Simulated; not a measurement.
## Electronic structure of Cl₂FGeHO in real space

```xyz
6

Ge   -0.0318   -0.0300   -0.0843
F     0.0227   -0.0636    1.6438
O     1.6007   -0.0193   -0.7182
H     2.0824   -0.8420   -0.5447
Cl   -0.9795    1.7689   -0.7035
Cl   -1.1310   -1.7661   -0.6873
```

Method: RKS B3LYP-D4/def2-SVP.

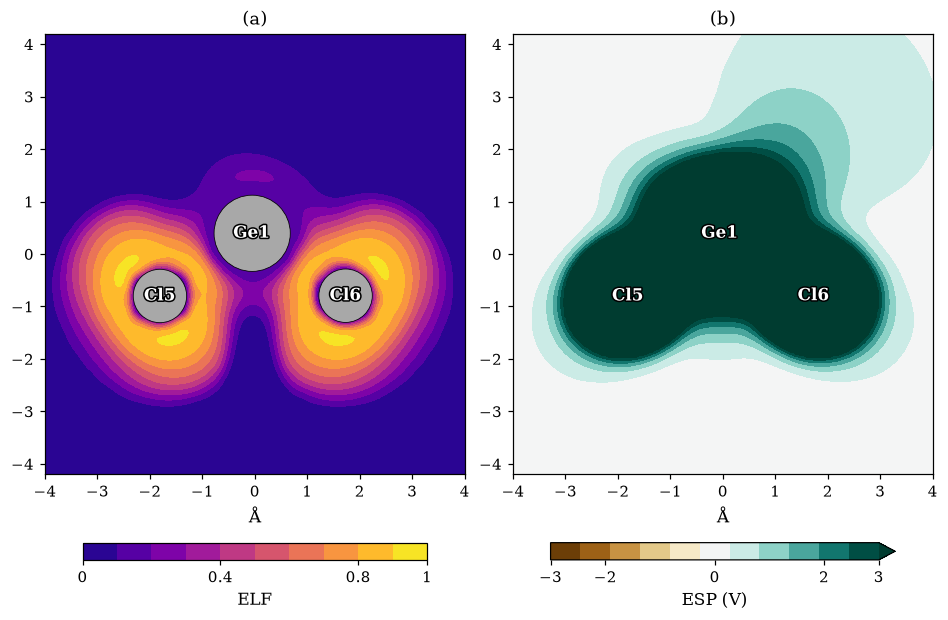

Figure 1. (a) electron localisation function; (b) molecular electrostatic potential on the plane of atoms Cl5, Ge1 and Cl6. Grey discs cover the atomic cores in the ELF map.

Q: Describe what can be read from this map.

A: Atoms in the plane: Ge and Cl.
Ge–Cl (2.13 Å): the ELF peaks at about 0.85 in the valence shell of Cl, 0.9 Å from its nucleus, and is about 0.65 at the midpoint.
The ELF also peaks beside Cl5 and Cl6, away from the bonds: lone-pair regions.
The potential has no marked negative region in this plane.

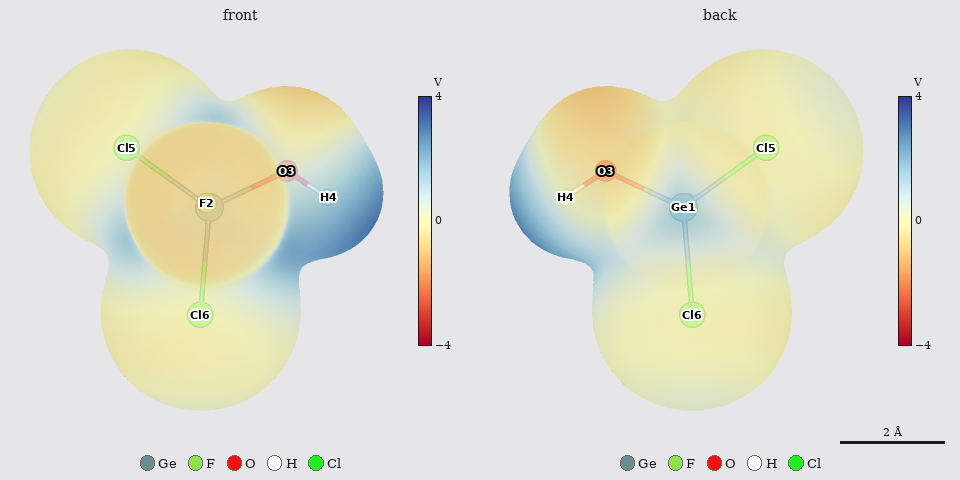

Figure 2. The electrostatic potential painted on the density surface at 0.002 e/bohr³, seen from the front and from behind; red is negative and blue positive.

Q: Where is the surface potential most negative and most positive?

A: The most negative region (about −1.0 V) lies over O3, the most positive (about +3.0 V) over H4. Cl5 shows a σ-hole: about +0.4 V at the tip opposite its bond, against about −0.2 V on its flanks. Cl6 shows a σ-hole: about +0.4 V at the tip opposite its bond, against about 0.0 V on its flanks. O3 is a likely acceptor of a hydrogen bond.

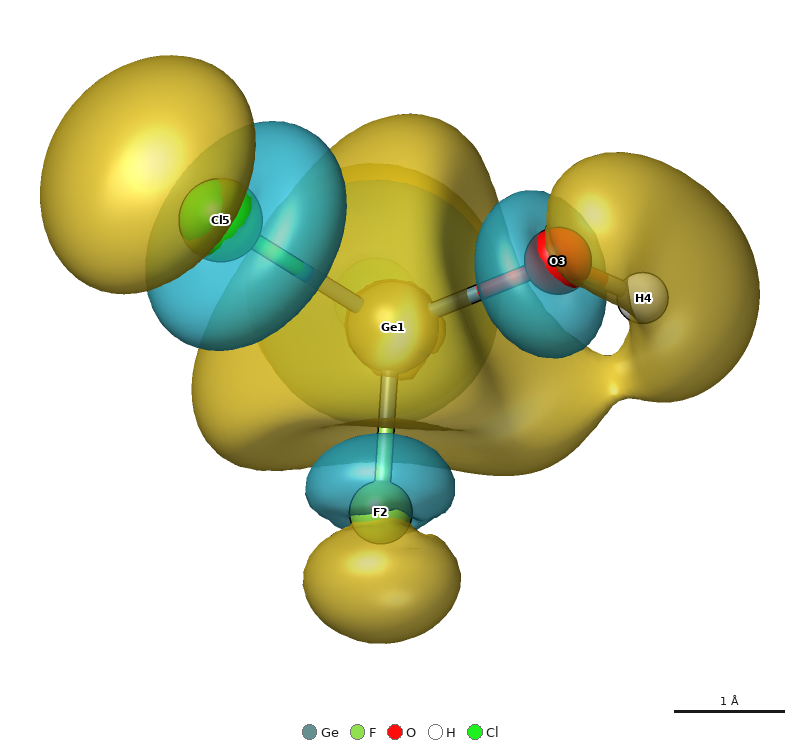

Figure 3. The LUMO at ±0.06 Å⁻³ᐟ² (yellow and cyan are the two phases), seen from one side.

Q: Describe this orbital and give its energy.

A: It lies mainly on Ge1 (about 35 %), Cl5 (about 20 %), Cl6 (about 20 %), O3 (about 10 %) and F2 (about 10 %). Its energy is −1.77 eV.

The B3LYP-D4/def2-SVP relaxation behind this (6 atoms in its input) took 41 s on 2 threads of Arm Neoverse V2, with a peak memory of 0.23 GiB. Command: `dft run input.yaml --threads 2 --pin off --max-ram 3072MiB --backend cpu --events-out ev --progress --plain --runs-dir out`. The host was shared, and the program was a development build.
